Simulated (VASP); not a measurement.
## Geometry relaxation of SnBrCl3 (part 1 of 4)

The run: geometry relaxation of SnBrCl3 (P-3m1, 10 atoms in the cell). Method and program: Kohn-Sham DFT of a periodic cell, PBE, VASP PAW PBE potentials, recommended, no spin polarisation (VASP 6.6.1).

The structure was built on a prototype by a generator; it need not be a known phase.

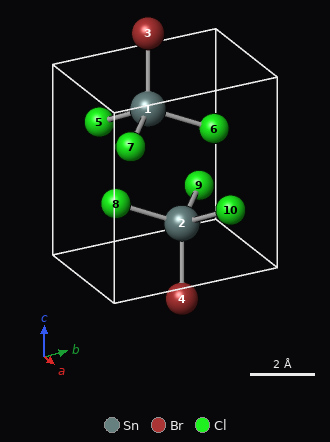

The input geometry (ball-and-stick view of the cell of the calculation, seen slightly off an axis; atoms are numbered from 1 in the order of the input). An atom can appear more than once, as a periodic image. Near neighbours in the periodic cell (some may lie outside the picture): Sn has 1 Br at 2.43 Å and 3 Cl at 2.28 Å; Br has 1 Sn at 2.43 Å; Cl has 1 Sn at 2.28 Å.

**INCAR**
```
  PREC = Normal
  ENCUT = 520
  EDIFF = 1E-4
  ISMEAR = 0
  SIGMA = 0.15
  LREAL = Auto
  LASPH = True
  NELM = 60
  ALGO = Fast
  ISIF = 3
  LWAVE = False
  LCHARG = False
  GGA = PE
  IBRION = 2
  NSW = 24
  EDIFFG = -0.08
```

**KPOINTS**
```
regular mesh
0
Gamma
  2 2 3
```

**POSCAR**
```
SnBrCl3
1.0
    7.3000000000      0.0000000000      0.0000000000
   -3.6500000000      6.3219854500      0.0000000000
    0.0000000000      0.0000000000      6.1300000000
Sn Br Cl
2 2 6
Direct
    0.6666666700      0.3333333300      0.8740000000
    0.3333333300      0.6666666700      0.1260000000
    0.6666666700      0.3333333300      0.2700000000
    0.3333333300      0.6666666700      0.7300000000
    0.3260666700      0.1630333300      0.7500000000
    0.8369666700      0.6739333300      0.7500000000
    0.8369666700      0.1630333300      0.7500000000
    0.1630333300      0.3260666700      0.2500000000
    0.1630333300      0.8369666700      0.2500000000
    0.6739333300      0.8369666700      0.2500000000
```

Launched with:
```bash
cat potpaw_PBE.64/Sn_d/POTCAR potpaw_PBE.64/Br/POTCAR potpaw_PBE.64/Cl/POTCAR > POTCAR
mpirun -np 1 vasp_std > vasp.out
```

**OSZICAR**
```
N       E                     dE             d eps       ncg     rms          rms(c)
DAV:   1     0.990976751710E+03    0.99098E+03   -0.36833E+04   400   0.178E+03
DAV:   2     0.148119615636E+03   -0.84286E+03   -0.82044E+03   448   0.460E+02
DAV:   3    -0.204875776443E+02   -0.16861E+03   -0.16608E+03   464   0.194E+02
DAV:   4    -0.310740552220E+02   -0.10586E+02   -0.10449E+02   472   0.536E+01
DAV:   5    -0.313933121000E+02   -0.31926E+00   -0.31828E+00   480   0.104E+01    0.146E+01
RMM:   6    -0.297186750368E+02    0.16746E+01   -0.21986E+00   478   0.678E+00    0.995E+00
RMM:   7    -0.295751786155E+02    0.14350E+00   -0.21052E+00   461   0.481E+00    0.339E+00
RMM:   8    -0.295365919814E+02    0.38587E-01   -0.31828E-01   487   0.359E+00    0.399E-01
RMM:   9    -0.295340115805E+02    0.25804E-02   -0.60471E-02   516   0.157E+00    0.239E-01
RMM:  10    -0.295354966962E+02   -0.14851E-02   -0.20743E-02   598   0.729E-01    0.224E-01
RMM:  11    -0.295354780235E+02    0.18673E-04   -0.19383E-03   526   0.233E-01    0.116E-01
RMM:  12    -0.295355917438E+02   -0.11372E-03   -0.59873E-04   404   0.116E-01    0.181E-02
RMM:  13    -0.295355962280E+02   -0.44843E-05   -0.10451E-04   232   0.641E-02
   1 F= -.29535596E+02 E0= -.29535596E+02  d E =-.295356E+02
       N       E                     dE             d eps       ncg     rms          rms(c)
DAV:   1    -0.368375700347E+02   -0.73020E+01   -0.18131E+02   544   0.128E+02    0.163E+01
RMM:   2    -0.311192164845E+02    0.57184E+01   -0.11261E+01   453   0.224E+01    0.688E+00
RMM:   3    -0.297485686714E+02    0.13706E+01   -0.81845E+00   406   0.162E+01    0.270E+00
RMM:   4    -0.297934299310E+02   -0.44861E-01   -0.94003E-01   513   0.534E+00    0.212E+00
RMM:   5    -0.297781848051E+02    0.15245E-01   -0.16248E-01   507   0.223E+00    0.608E-01
RMM:   6    -0.297737025116E+02    0.44823E-02   -0.80736E-02   499   0.154E+00    0.375E-01
RMM:   7    -0.297746170287E+02   -0.91452E-03   -0.17862E-02   560   0.719E-01    0.235E-01
RMM:   8    -0.297744707024E+02    0.14633E-03   -0.26935E-03   494   0.264E-01    0.871E-02
RMM:   9    -0.297745078019E+02   -0.37100E-04   -0.62571E-04   412   0.128E-01
   2 F= -.29774508E+02 E0= -.29774508E+02  d E =-.238912E+00
       N       E                     dE             d eps       ncg     rms          rms(c)
DAV:   1    -0.307312084045E+02   -0.95674E+00   -0.20640E+01   544   0.350E+01    0.634E+00
RMM:   2    -0.299961442106E+02    0.73506E+00   -0.14598E+00   402   0.684E+00    0.234E+00
RMM:   3    -0.298472656432E+02    0.14888E+00   -0.79883E-01   402   0.466E+00    0.104E+00
RMM:   4    -0.298473221357E+02   -0.56493E-04   -0.74629E-02   493   0.148E+00    0.668E-01
RMM:   5    -0.298470775011E+02    0.24463E-03   -0.22036E-02   509   0.770E-01    0.144E-01
RMM:   6    -0.298472035354E+02   -0.12603E-03   -0.72580E-03   540   0.435E-01    0.134E-01
RMM:   7    -0.298472582806E+02   -0.54745E-04   -0.12301E-03   481   0.182E-01    0.868E-02
RMM:   8    -0.298472785433E+02   -0.20263E-04   -0.31646E-04   276   0.887E-02
   3 F= -.29847279E+02 E0= -.29847279E+02  d E =-.311682E+00
       N       E                     dE             d eps       ncg     rms          rms(c)
DAV:   1    -0.303033014549E+02   -0.45604E+00   -0.17848E+01   472   0.273E+01    0.382E+00
RMM:   2    -0.300412487604E+02    0.26205E+00   -0.84580E-01   469   0.557E+00    0.149E+00
RMM:   3    -0.299770257019E+02    0.64223E-01   -0.42347E-01   424   0.358E+00    0.761E-01
RMM:   4    -0.299800462507E+02   -0.30205E-02   -0.69900E-02   541   0.131E+00    0.544E-01
RMM:   5    -0.299800272406E+02    0.19010E-04   -0.10970E-02   534   0.493E-01    0.177E-01
RMM:   6    -0.299800426321E+02   -0.15392E-04   -0.34375E-03   549   0.267E-01    0.135E-01
RMM:   7    -0.299800376558E+02    0.49764E-05   -0.50804E-04   374   0.106E-01
   4 F= -.29980038E+02 E0= -.29980038E+02  d E =-.132759E+00
       N       E                     dE             d eps       ncg     rms          rms(c)
DAV:   1    -0.329495599479E+02   -0.29695E+01   -0.15767E+02   472   0.848E+01    0.116E+01
RMM:   2    -0.308149011113E+02    0.21347E+01   -0.71401E+00   468   0.169E+01    0.443E+00
RMM:   3    -0.302385244308E+02    0.57638E+00   -0.34478E+00   429   0.105E+01    0.222E+00
RMM:   4    -0.302583192890E+02   -0.19795E-01   -0.72555E-01   546   0.424E+00    0.176E+00
RMM:   5    -0.302583924228E+02   -0.73134E-04   -0.10678E-01   543   0.153E+00    0.538E-01
RMM:   6    -0.302579107830E+02    0.48164E-03   -0.31363E-02   518   0.876E-01    0.380E-01
RMM:   7    -0.302582204773E+02   -0.30969E-03   -0.74965E-03   541   0.413E-01    0.833E-02
RMM:   8    -0.302582555138E+02   -0.35037E-04   -0.12404E-03   490   0.196E-01    0.859E-02
RMM:   9    -0.302582697677E+02   -0.14254E-04   -0.21597E-04   248   0.720E-02
   5 F= -.30258270E+02 E0= -.30258270E+02  d E =-.410991E+00
       N       E                     dE             d eps       ncg     rms          rms(c)
DAV:   1    -0.394452172549E+02   -0.91870E+01   -0.60476E+02   480   0.177E+02    0.271E+01
RMM:   2    -0.326069551564E+02    0.68383E+01   -0.27580E+01   460   0.339E+01    0.869E+00
RMM:   3    -0.305128633084E+02    0.20941E+01   -0.10908E+01   445   0.195E+01    0.570E+00
RMM:   4    -0.303766213553E+02    0.13624E+00   -0.33819E+00   504   0.968E+00    0.372E+00
RMM:   5    -0.303924007769E+02   -0.15779E-01   -0.82461E-01   547   0.414E+00    0.847E-01
RMM:   6    -0.303984408329E+02   -0.60401E-02   -0.15340E-01   563   0.192E+00    0.705E-01
RMM:   7    -0.304006903845E+02   -0.22496E-02   -0.43000E-02   510   0.937E-01    0.198E-01
RMM:   8    -0.303998945836E+02    0.79580E-03   -0.69558E-03   479   0.470E-01    0.172E-01
RMM:   9    -0.304001693429E+02   -0.27476E-03   -0.26063E-03   479   0.228E-01    0.104E-01
RMM:  10    -0.304000271851E+02    0.14216E-03   -0.55109E-04   417   0.119E-01    0.197E-02
RMM:  11    -0.304000427650E+02   -0.15580E-04   -0.15692E-04   232   0.610E-02
   6 F= -.30400043E+02 E0= -.30400043E+02  d E =-.552764E+00
       N       E                     dE             d eps       ncg     rms          rms(c)
DAV:   1    -0.306615893397E+02   -0.26156E+00   -0.70588E+00   536   0.200E+01    0.276E+00
RMM:   2    -0.304948269013E+02    0.16676E+00   -0.38361E-01   470   0.379E+00    0.116E+00
RMM:   3    -0.304560096594E+02    0.38817E-01   -0.27562E-01   414   0.272E+00    0.569E-01
RMM:   4    -0.304583954150E+02   -0.23858E-02   -0.37995E-02   537   0.934E-01    0.380E-01
RMM:   5    -0.304584193259E+02   -0.23911E-04   -0.72437E-03   557   0.352E-01    0.141E-01
RMM:   6    -0.304583218836E+02    0.97442E-04   -0.13927E-03   512   0.173E-01    0.849E-02
RMM:   7    -0.304583139142E+02    0.79694E-05   -0.29076E-04   266   0.820E-02
   7 F= -.30458314E+02 E0= -.30458314E+02  d E =-.582711E-01
       N       E                     dE             d eps       ncg     rms          rms(c)
DAV:   1    -0.323223840783E+02   -0.18641E+01   -0.62686E+01   538   0.614E+01    0.811E+00
RMM:   2    -0.308969597845E+02    0.14254E+01   -0.32334E+00   476   0.115E+01    0.342E+00
RMM:   3    -0.305477425155E+02    0.34922E+00   -0.23859E+00   414   0.815E+00    0.171E+00
RMM:   4    -0.305700359232E+02   -0.22293E-01   -0.34468E-01   530   0.282E+00    0.113E+00
RMM:   5    -0.305709004735E+02   -0.86455E-03   -0.66667E-02   566   0.104E+00    0.452E-01
RMM:   6    -0.305699918467E+02    0.90863E-03   -0.12733E-02   542   0.527E-01    0.257E-01
RMM:   7    -0.305700105796E+02   -0.18733E-04   -0.27135E-03   485   0.238E-01    0.700E-02
RMM:   8    -0.305700460040E+02   -0.35424E-04   -0.61994E-04   373   0.139E-01
   8 F= -.30570046E+02 E0= -.30570046E+02  d E =-.170003E+00
       N       E                     dE             d eps       ncg     rms          rms(c)
DAV:   1    -0.370499581273E+02   -0.64799E+01   -0.24368E+02   536   0.125E+02    0.158E+01
RMM:   2    -0.318770715255E+02    0.51729E+01   -0.11847E+01   479   0.230E+01    0.663E+00
RMM:   3    -0.305090607682E+02    0.13680E+01   -0.88728E+00   416   0.161E+01    0.335E+00
RMM:   4    -0.305958641671E+02   -0.86803E-01   -0.13515E+00   528   0.561E+00    0.223E+00
RMM:   5    -0.306012812790E+02   -0.54171E-02   -0.29247E-01   557   0.215E+00    0.874E-01
RMM:   6    -0.305961184202E+02    0.51629E-02   -0.70862E-02   523   0.126E+00    0.548E-01
RMM:   7    -0.305969658746E+02   -0.84745E-03   -0.15554E-02   535   0.570E-01    0.143E-01
RMM:   8    -0.305969711696E+02   -0.52951E-05   -0.18907E-03   531   0.244E-01    0.122E-01
RMM:   9    -0.305969107051E+02    0.60464E-04   -0.64062E-04   418   0.122E-01
   9 F= -.30596911E+02 E0= -.30596911E+02  d E =-.196868E+00
       N       E                     dE             d eps       ncg     rms          rms(c)
DAV:   1    -0.316577964603E+02   -0.10608E+01   -0.36119E+01   544   0.408E+01    0.625E+00
RMM:   2    -0.307790781811E+02    0.87872E+00   -0.21608E+00   450   0.819E+00    0.259E+00
RMM:   3    -0.305989193928E+02    0.18016E+00   -0.14465E+00   416   0.589E+00    0.127E+00
RMM:   4    -0.306107974805E+02   -0.11878E-01   -0.18926E-01   534   0.209E+00    0.866E-01
RMM:   5    -0.306118791597E+02   -0.10817E-02   -0.42153E-02   533   0.893E-01    0.307E-01
RMM:   6    -0.306117990848E+02    0.80075E-04   -0.94383E-03   589   0.454E-01    0.226E-01
RMM:   7    -0.306119015740E+02   -0.10249E-03   -0.20477E-03   462   0.193E-01    0.609E-02
RMM:   8    -0.306118312475E+02    0.70327E-04   -0.41504E-04   356   0.110E-01
  10 F= -.30611831E+02 E0= -.30611831E+02  d E =-.211788E+00
       N       E                     dE             d eps       ncg     rms          rms(c)
DAV:   1    -0.307304282554E+02   -0.11853E+00   -0.40423E+00   528   0.142E+01    0.208E+00
RMM:   2    -0.306330675128E+02    0.97361E-01   -0.22998E-01   458   0.278E+00    0.863E-01
RMM:   3    -0.306123340727E+02    0.20733E-01   -0.16043E-01   412   0.200E+00    0.426E-01
RMM:   4    -0.306137577571E+02   -0.14237E-02   -0.21644E-02   535   0.695E-01    0.286E-01
RMM:   5    -0.306139091556E+02   -0.15140E-03   -0.43866E-03   549   0.277E-01    0.111E-01
RMM:   6    -0.306138912559E+02    0.17900E-04   -0.80404E-04   451   0.133E-01
  11 F= -.30613891E+02 E0= -.30613891E+02  d E =-.213848E+00
       N       E                     dE             d eps       ncg     rms          rms(c)
DAV:   1    -0.309966917767E+02   -0.38278E+00   -0.13715E+01   538   0.259E+01    0.385E+00
RMM:   2    -0.306644949905E+02    0.33220E+00   -0.79566E-01   456   0.511E+00    0.160E+00
RMM:   3    -0.305942342105E+02    0.70261E-01   -0.54860E-01   408   0.367E+00    0.781E-01
RMM:   4    -0.305989779441E+02   -0.47437E-02   -0.73265E-02   537   0.128E+00    0.537E-01
RMM:   5    -0.305993852397E+02   -0.40730E-03   -0.15086E-02   554   0.519E-01    0.204E-01
RMM:   6    -0.305992941115E+02    0.91128E-04   -0.26382E-03   552   0.242E-01    0.127E-01
RMM:   7    -0.305993353532E+02   -0.41242E-04   -0.70208E-04   403   0.114E-01
  12 F= -.30599335E+02 E0= -.30599335E+02  d E =-.199293E+00
       N       E                     dE             d eps       ncg     rms          rms(c)
DAV:   1    -0.308635140164E+02   -0.26422E+00   -0.88675E+00   542   0.219E+01    0.307E+00
RMM:   2    -0.306565677311E+02    0.20695E+00   -0.47536E-01   466   0.419E+00    0.128E+00
RMM:   3    -0.306092568620E+02    0.47311E-01   -0.34355E-01   412   0.300E+00    0.634E-01
RMM:   4    -0.306120368320E+02   -0.27800E-02   -0.46875E-02   533   0.103E+00    0.409E-01
RMM:   5    -0.306121150760E+02   -0.78244E-04   -0.97967E-03   553   0.397E-01    0.164E-01
RMM:   6    -0.306120185125E+02    0.96563E-04   -0.17165E-03   536   0.190E-01    0.979E-02
RMM:   7    -0.306120132276E+02    0.52849E-05   -0.39280E-04   326   0.831E-02
  13 F= -.30612013E+02 E0= -.30612013E+02  d E =-.211970E+00
       N       E                     dE             d eps       ncg     rms          rms(c)
DAV:   1    -0.306174055489E+02   -0.53870E-02   -0.14657E-01   542   0.273E+00    0.391E-01
RMM:   2    -0.306139593607E+02    0.34462E-02   -0.80620E-03   467   0.536E-01    0.163E-01
RMM:   3    -0.306132003238E+02    0.75904E-03   -0.58230E-03   417   0.388E-01    0.814E-02
RMM:   4    -0.306132366272E+02   -0.36303E-04   -0.83060E-04   443   0.139E-01
  14 F= -.30613237E+02 E0= -.30613237E+02  d E =-.213194E+00
```

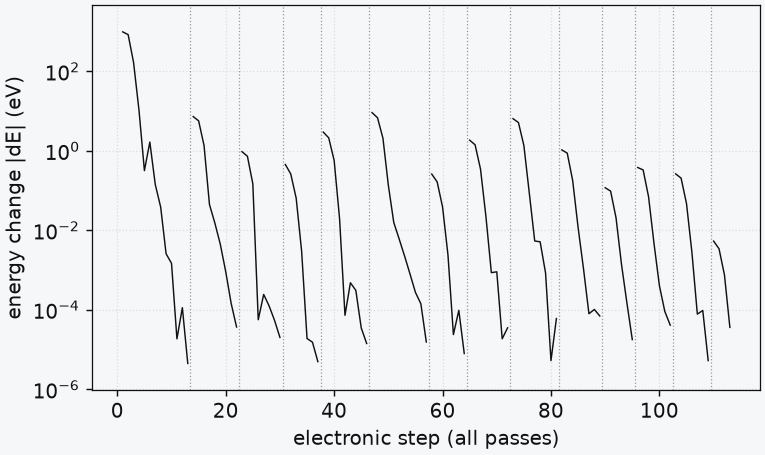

Convergence of the self-consistent field: energy change |dE| against the electronic step. Each stretch between dotted lines is the SCF of one geometry step of a relaxation. The 14 ionic steps take 4 to 13 electronic steps each. The density is held fixed in the first few steps, and dE rises again when its update begins.

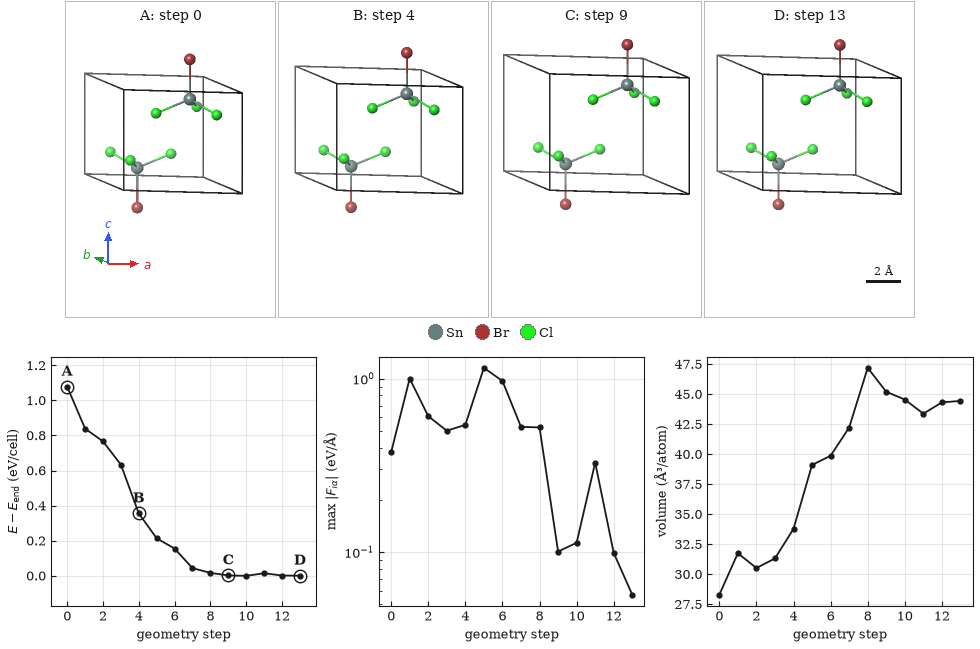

Frames of the relaxation (ball-and-stick view of the cell of the calculation, seen slightly off an axis) above the curves, on which the letters mark them (steps are counted from 0).

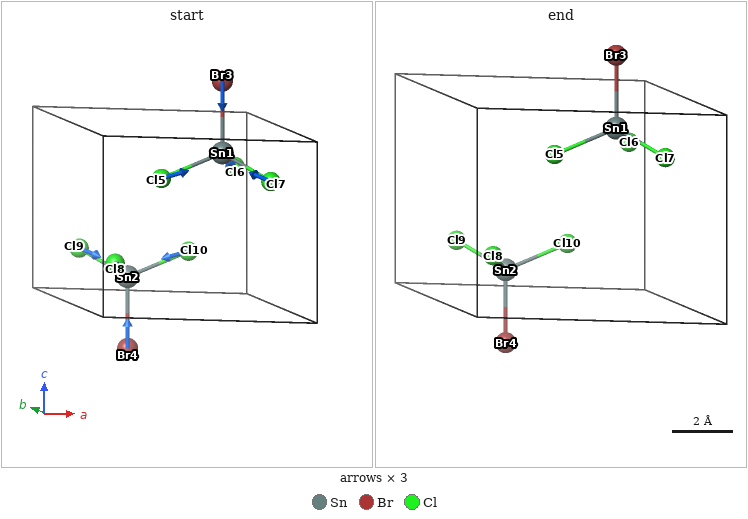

Before (left) and after (right) the relaxation, at one scale (ball-and-stick view of the cell of the calculation, seen slightly off an axis). The blue arrows give the displacements (without the part carried along by the change of the cell), magnified 3 times. The largest moves relative to the cell, 0.35 Å, are those of Br3 and Br4. Largest moves by element: Br 0.35 Å, Cl 0.34 Å, Sn 0.01 Å. The drawn cell changes as follows: a = b 7.300 → 8.520 Å (+16.7 %), c 6.130 → 7.068 Å (+15.3 %); the volume changes by +57.1 %. Distances before and after: Sn1–Br3 2.427 → 2.466 Å, Sn1–Cl5 2.283 → 2.321 Å. The space group stays P-3m1 (No. 164). The energy falls by 1.078 eV per cell of the calculation in 13 geometry steps. The largest force component goes from 0.38 to 0.057 eV/Å. (Atoms are counted from 1 in the order of the input.)

**Parts of OUTCAR**
```
PREC = Normal
   ENCUT = 520
   EDIFF = 1E-4
   ISMEAR = 0
   LREAL = Auto
   LASPH = True
   NELM = 60
   ISIF = 3
   GGA = PE
   IBRION = 2
   NSW = 24
   EDIFFG = -0.08

 ion  position               nearest neighbor table
   1  0.667  0.333  0.874-   5 2.28   7 2.28   6 2.28   3 2.43
   2  0.333  0.667  0.126-  10 2.28   9 2.28   8 2.28   4 2.43
   3  0.667  0.333  0.270-   1 2.43
   4  0.333  0.667  0.730-   2 2.43
   5  0.326  0.163  0.750-   1 2.28
   6  0.837  0.674  0.750-   1 2.28
   7  0.837  0.163  0.750-   1 2.28
   8  0.163  0.326  0.250-   2 2.28
   9  0.163  0.837  0.250-   2 2.28
  10  0.674  0.837  0.250-   2 2.28

  LATTYP: Found a hexagonal cell.
 ALAT       =     7.3000000000
 C/A-ratio  =     0.8397260274

  Lattice vectors:

 A1 = (   7.3000000000,   0.0000000000,   0.0000000000)
 A2 = (  -3.6500000000,   6.3219854500,   0.0000000000)
 A3 = (   0.0000000000,   0.0000000000,   6.1300000000)

Analysis of symmetry for initial positions (statically):
=====================================================================
 Subroutine PRICEL returns:
 Original cell was already a primitive cell.
```

Run time: the PBE cell relaxation behind this (10 atoms in its input) needed 4 min on one MPI rank of Intel Xeon Platinum 8559C (Emerald Rapids). The host was shared with other jobs, which can slow a run.
